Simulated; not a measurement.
Run report: ThBr₃, single-point calculation

ThBr₃ (4 atoms in the cell), computed with DFT, PBEsol, dispersion d3bj, plane waves, PAW, no spin polarisation.

The structure was built on a prototype by a generator; it need not be a known phase. Figures and captions count atoms from 1; the log counts them from 0 in places.

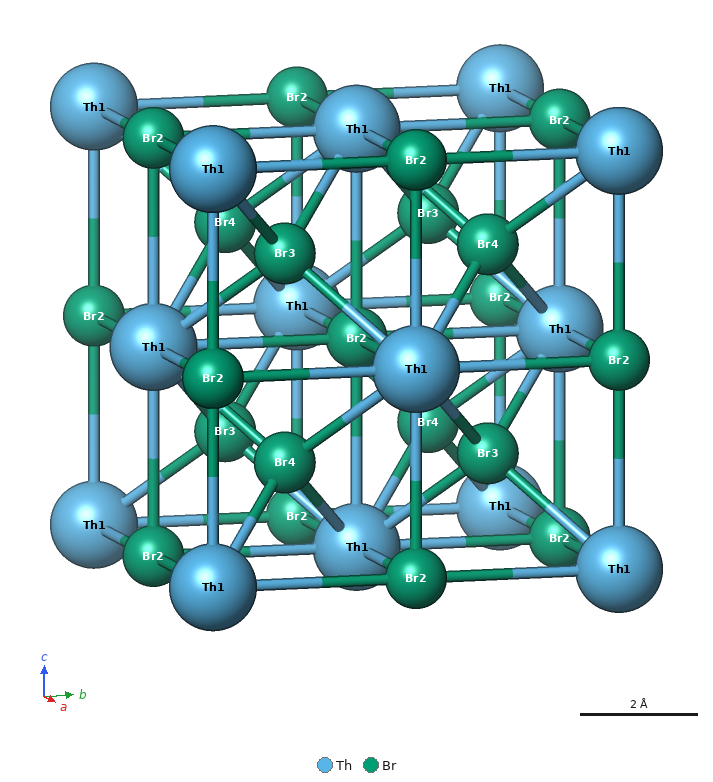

**Figure 1.** The input geometry (ball-and-stick view of the cell 4 times as large as that of the calculation, set on its symmetry axes, seen slightly off an axis; atoms are numbered from 1 in the order of the input).

**Input file**
```yaml
crystal:
  lattice:
    - [0.0, 3.6277833749, 3.6277833749]
    - [3.6277833749, 0.0, 3.6277833749]
    - [3.6277833749, 3.6277833749, 0.0]
  atoms:
    - { symbol: Th, position: [0.0, 0.0, 0.0] }
    - { symbol: Br, position: [0.5, 0.5, 0.5] }
    - { symbol: Br, position: [0.25, 0.25, 0.25] }
    - { symbol: Br, position: [0.75, 0.75, 0.75] }
basis:
  ecutwfc: 420
  ecutrho_ratio: 4
kpoints:
  mp_grid: { grid: [8, 8, 8], shift: [0.5, 0.5, 0.5] }
hamiltonian:
  xc: pbesol
  dispersion: d3bj
scf:
  occupations: { method: gaussian, width: 0.05 }
output:
  forces: true
  stress: true
  write_density: true
  write_potential: true
  elf: true
  volumetric_format: npy
accuracy: low
```

Launched with:
```bash
dft run input.yaml --threads 4 --pin off --max-ram 4096MiB --backend cpu --events-out ev --progress --plain --runs-dir out
```

**The program's output**
```
Warning: crystal.symmetry: narrowed to the stabiliser of the k-point mesh — unitary ops 48 → 12; excluded 36 operations that carry a point of the 8×8×8 mesh (shift [0.5, 0.5, 0.5]) off the mesh (the run samples exactly the mesh kpoints.mp_grid names, as under crystal.symmetry.detect: false, and its converged state has the mesh's symmetry, not the crystal's; ε∞, the Born charges and the force constants of a linear response (`dielectric:` by the response, `phonons.method: dfpt`) are averaged over those of the crystal's operations that the state keeps within a tolerance, where `mesh_tensors`, `unaveraged_element` or `gamma_mean_max_change_ev_ang2` stands beside them; a row that `dielectric.field_direction` solves alone is averaged likewise, with nothing beside; a Γ-centred mesh of equal divisions is mapped onto itself by every operation and keeps the whole group, as does a half-shifted one under kpoints.further_shifts: images)
Engine: dft, x86_64-unknown-linux-gnu
Pseudopotentials: kind: paw
Pseudopotential: Th, paw, valence charge 12, recommended cutoff 420 eV (normal), Th.paw
Pseudopotential: Br, paw, valence charge 7, recommended cutoff 420 eV (normal), Br.paw
Functional definition: PBEsol
  exchange = pbesol_x
  correlation = pbesol_c
Crystal: 4 atoms, lattice volume = 95.489 Å³
Basis set: ecut = 420 eV, 1837 PW (Γ), exchange–correlation on 72×72×72 points (8 copies of the dense FFT grid, shifted against one another)
Bands: 21, of which v1, the nominal top of the filled ones, is band 17 counted from 1 (16 counted from 0)
Symmetry: 12 space group operations
k-points: 60 of 512
Non-local potential: Th, projectors of the file, l = 0: 3, l = 1: 2, l = 2: 2, l = 3: 3
Non-local potential: Br, projectors of the file, l = 0: 2, l = 1: 2, l = 2: 2
PAW form: soft (Blöchl's): semilocal exchange-correlation on the pseudo side does not see the compensation charge
PAW frozen core: Th, regenerated for the run's functional, and the local potential with it (the file was generated under x = pbe(κ = 0.804, μ = 0.2195149727645171), c = pbe(β = 0.06672455060314922))
PAW frozen core: Br, regenerated for the run's functional, and the local potential with it (the file was generated under x = pbe(κ = 0.804, μ = 0.2195149727645171), c = pbe(β = 0.06672455060314922))
PAW one-centre angular grid: Th, 590 points (default); XC on 64 Gauss nodes
PAW one-centre angular grid: Br, 110 points (default); XC on 64 Gauss nodes
Initial density: superposition of atomic densities (neutral atoms: chi_scale 0, normalization atom), corrected by the library's trained network
Initial wavefunctions: pseudopotential atomic-orbital guess
Functional: x = pbesol(κ = 0.804, μ = 0.12345679012345678), c = pbesol(β = 0.046)
SCF iter   1: F=—  HF=-21271.749358 eV  |F-HF|=—  |Δ(HF+E_count)|=         —  Δρ=7.87e-3  dr2=8.34e-2  ethr=1.77e-3  ⟨swp⟩=6.3  Hψ=5993  notcnv=0
preconditioner: auto → Kerker (q_TF=auto, 2.286 Å⁻¹)  [metal: Δε(μ)=0.049 eV  Ē_g=10.633 eV  σ=0.050 eV  W_gap=0.48  n_scr=14 (ndim 8)  ℏωp=21.2 eV  f_vac=0.000  D(μ)=2.82/eV (n_scr^D=14)]
SCF iter   2: F=—  HF=-21271.732665 eV  |F-HF|=—  |Δ(HF+E_count)|=   1.67e-2  Δρ=3.92e-3  dr2=2.20e-2  ethr=2.53e-4  ⟨swp⟩=2.3  Hψ=2543  notcnv=0  defer=10
SCF iter   3: F=—  HF=-21271.728536 eV  |F-HF|=—  |Δ(HF+E_count)|=   4.13e-3  Δρ=7.73e-4  dr2=5.05e-4  ethr=6.67e-5  ⟨swp⟩=2.3  Hψ=2161  notcnv=0  defer=10
SCF iter   4: F=—  HF=-21271.728635 eV  |F-HF|=—  |Δ(HF+E_count)|=   9.93e-5  Δρ=1.46e-4  dr2=2.43e-5  ethr=1.53e-6  ⟨swp⟩=2.5  Hψ=2098  notcnv=0  defer=10
SCF iter   5: F=—  HF=-21271.728638 eV  |F-HF|=—  |Δ(HF+E_count)|=   3.04e-6  Δρ=4.27e-5  dr2=1.96e-6  ethr=7.36e-8  ⟨swp⟩=2.5  Hψ=2124  notcnv=0  defer=10
SCF iter   6: F=—  HF=-21271.728638 eV  |F-HF|=—  |Δ(HF+E_count)|=   5.13e-8  Δρ=2.31e-5  dr2=7.84e-7  ethr=5.95e-9  ⟨swp⟩=2.0  Hψ=2257  notcnv=0  defer=10
SCF iter   7: F=-21271.728638 eV  HF=-21271.728638 eV  |F-HF|=6.72e-8  |Δ(HF+E_count)|=   6.08e-8  Δρ=8.33e-6  dr2=9.65e-8  ethr=3.03e-10  ⟨swp⟩=9.8  Hψ=10360  notcnv=0
SCF 1 converged in 7 iterations: F = -21271.728638 eV  dr2 = 9.65e-8
  greatest PAW one-centre occupation: 0.978 electrons in one spin orbital (limit 2), on the Th atom at site 0 (counted from 0), in its partial waves of l = 0
SCF converged after 7 iterations
Free energy (F): -21271.728638 eV
Harris-Foulkes:  -21271.728638 eV  (|F-HF|=6.72e-8)
Internal energy: -21271.724636 eV  (E = F + TS)
E sigma→0 (E₀):  -21271.726637 eV
Entropy (-TS):   -0.004002 eV (-1.000 meV/atom)
Fermi energy:    12.371820 eV
--- Per-component energies (eV) ---
  E_band       = 9.640959
  E_kinetic    = 628.523119
  E_local      = -749.788988  (includes V_loc(G=0)·N_el)
  E_nonlocal   = 376.767041
  E_hartree    = 165.232773
  E_xc         = -1171.074439
  E_vxc        = -490.450626  (∫ρ·V_xc dr)
  E_paw        = -18485.358797  (= ΣΔE_a)
  E_vpaw       = -85.869851  (= ΣTr[D̂ρ^β])
  E_aug_tail   = -0.000001  (compensation charges beyond the density's cutoff)
  E_ewald      = -2034.938411
  E_disp       = -1.501074  (pairwise vdW)
  E_core_change = 0.414140  (= ΣΔE_core)
  E_smearing   = -0.004002  (= −TS)
  E_closure    = 0.000000  (closes the sum)
  Σ components = -21271.728638   (vs F -21271.728638, Δ=0.00e0)
--- Forces (eV/Å), atoms counted from 1 ---
  atom   1  Th    -0.00000000     0.00000000     0.00000000
  atom   2  Br     0.00000000     0.00000000     0.00000000
  atom   3  Br    -0.00069791    -0.00069791    -0.00069791
  atom   4  Br     0.00069791     0.00069791     0.00069791
  max |Σ_I F_I| component: 1.08e-18 eV/Å
--- Stress (GPa, compression-positive) ---
       -2.609200      -0.015197      -0.015197
       -0.015197      -2.609200      -0.015197
       -0.015197      -0.015197      -2.609200
  P = ⅓ Tr σ = -2.6092 GPa (-26.092 kbar)
--- Band table (eV; the first three rows and the last of 60) ---
  k-point 0: bands = ["-29.0660", "-7.0205", "-6.9755", "-6.9755", "-6.0430", "-4.6642", "-3.3053", "5.1218", "5.1386", "5.1386", "6.2991", "6.2991", "6.4369", "9.0286", "9.1820", "9.1820", "11.3691", "11.3691", "12.9018", "12.9018", "12.9064"]
  k-point 1: bands = ["-29.0656", "-7.1816", "-6.9879", "-6.9779", "-5.7790", "-4.7110", "-3.3928", "5.0364", "5.1711", "5.2500", "6.0891", "6.5924", "6.8684", "8.4351", "9.0580", "9.1715", "11.5934", "11.8116", "12.8873", "12.8921", "12.9080"]
  k-point 2: bands = ["-29.0647", "-7.3824", "-7.0051", "-6.9861", "-5.4013", "-4.7542", "-3.5751", "5.0194", "5.2280", "5.3730", "6.1428", "6.7026", "6.9992", "8.4718", "8.9067", "9.0570", "12.1702", "12.4093", "12.8965", "12.9053", "12.9239"]
  k-point 59: bands = ["-29.0635", "-7.5168", "-7.0783", "-7.0022", "-5.0873", "-4.6358", "-3.8501", "4.9549", "5.0374", "5.3036", "6.6498", "6.8369", "7.1175", "8.8253", "8.8587", "9.2761", "12.6652", "12.6708", "12.6974", "12.8993", "12.9938"]
```

**File rho_z.tsv**
```
# z_ang	rho[e/angstrom^3]
# format = dft-planar-average/11
# lattice	0.000000000	3.627783375	3.627783375
# lattice	3.627783375	0.000000000	3.627783375
# lattice	3.627783375	3.627783375	0.000000000
# sites	4
# site	90	0.000000000	0.000000000	0.000000000
# site	35	3.627783375	3.627783375	3.627783375
# site	35	1.813891687	1.813891687	1.813891687
# site	35	5.441675062	5.441675062	5.441675062
0.000000	3.637903e-1
0.142513	3.679688e-1
0.285026	3.792836e-1
0.427538	3.932884e-1
0.570051	4.021753e-1
0.712564	3.983762e-1
0.855077	3.801513e-1
0.997590	3.535091e-1
1.140102	3.281997e-1
1.282615	3.120286e-1
1.425128	3.082001e-1
1.567641	3.153069e-1
1.710153	3.277661e-1
1.852666	3.374972e-1
1.995179	3.380911e-1
2.137692	3.288896e-1
2.280205	3.150174e-1
2.422717	3.034361e-1
2.565230	2.990423e-1
2.707743	3.034361e-1
2.850256	3.150174e-1
2.992769	3.288896e-1
3.135281	3.380911e-1
3.277794	3.374972e-1
3.420307	3.277661e-1
3.562820	3.153069e-1
3.705333	3.082001e-1
3.847845	3.120286e-1
3.990358	3.281997e-1
4.132871	3.535091e-1
4.275384	3.801513e-1
4.417896	3.983762e-1
4.560409	4.021753e-1
4.702922	3.932884e-1
4.845435	3.792836e-1
4.987948	3.679688e-1
```

**File v_z.tsv**
```
# z_ang	v_es[eV]	v_tot[eV]
# format = dft-planar-average/11
# xc	pbesol
# density_cutoff_ev	1680
# datasets	Th=:simpson_from_first_knot:soft:shift=-831490	Br=:simpson_from_first_knot:soft:shift=-391250
# lattice	0.000000000	3.627783375	3.627783375
# lattice	3.627783375	0.000000000	3.627783375
# lattice	3.627783375	3.627783375	0.000000000
# sites	4
# site	90	0.000000000	0.000000000	0.000000000
# site	35	3.627783375	3.627783375	3.627783375
# site	35	1.813891687	1.813891687	1.813891687
# site	35	5.441675062	5.441675062	5.441675062
0.000000	4.262329e-1	-1.115812e1
0.142513	5.050581e-1	-1.104706e1
0.285026	6.368281e-1	-1.080802e1
0.427538	7.301545e-1	-1.060194e1
0.570051	8.565023e-1	-1.041501e1
0.712564	1.139449e0	-1.006536e1
0.855077	1.624522e0	-9.549239e0
0.997590	2.245486e0	-8.982006e0
1.140102	2.889981e0	-8.376164e0
1.282615	3.516187e0	-7.709294e0
1.425128	4.121212e0	-6.981884e0
1.567641	4.610097e0	-6.315732e0
1.710153	4.932292e0	-5.848948e0
1.852666	5.176654e0	-5.524021e0
1.995179	5.459515e0	-5.221169e0
2.137692	5.778911e0	-4.976118e0
2.280205	6.018890e0	-4.871940e0
2.422717	6.094010e0	-4.907416e0
2.565230	6.085376e0	-4.955934e0
2.707743	6.094010e0	-4.907416e0
2.850256	6.018890e0	-4.871940e0
2.992769	5.778911e0	-4.976118e0
3.135281	5.459515e0	-5.221169e0
3.277794	5.176654e0	-5.524021e0
3.420307	4.932292e0	-5.848948e0
3.562820	4.610097e0	-6.315732e0
3.705333	4.121212e0	-6.981884e0
3.847845	3.516187e0	-7.709294e0
3.990358	2.889981e0	-8.376164e0
4.132871	2.245486e0	-8.982006e0
4.275384	1.624522e0	-9.549239e0
4.417896	1.139449e0	-1.006536e1
4.560409	8.565023e-1	-1.041501e1
4.702922	7.301545e-1	-1.060194e1
4.845435	6.368281e-1	-1.080802e1
4.987948	5.050581e-1	-1.104706e1
```

**Key numbers**

```json
{"quantity": "outcome", "value": "converged"}
{"quantity": "space group (tolerance 0.01 Å)", "value": "Fm-3m (225)"}
{"quantity": "electrons treated", "value": "33"}
{"quantity": "free energy", "value": "−21271.7286 eV"}
{"quantity": "Fermi energy", "value": "12.372 eV"}
{"quantity": "pressure", "value": "−2.61 GPa"}
{"quantity": "largest force (length of the vector)", "value": "0.001 eV/Å"}
{"quantity": "hardware", "value": "4 threads of an x86-64 CPU, shared host"}
{"quantity": "wall time", "value": "1.4 s (CPU time 5 s)"}
{"quantity": "peak memory", "value": "0.49 GiB"}
```

**Notes**

Settings chosen away from the usual ones: accuracy = "low", kpoints.mp_grid.shift = [0.5, 0.5, 0.5], hamiltonian.dispersion = "d3bj". These settings are looser than, or depart from, a standard set-up, so the numbers are not reference values for this system. Warnings of the run: the k-point mesh lowers the symmetry that the run can use. The input asks for low accuracy. Spin–orbit coupling is left out, which matters for Th. The cell holds an odd number of electrons but the run has no spin polarisation, so it comes out as a metal.
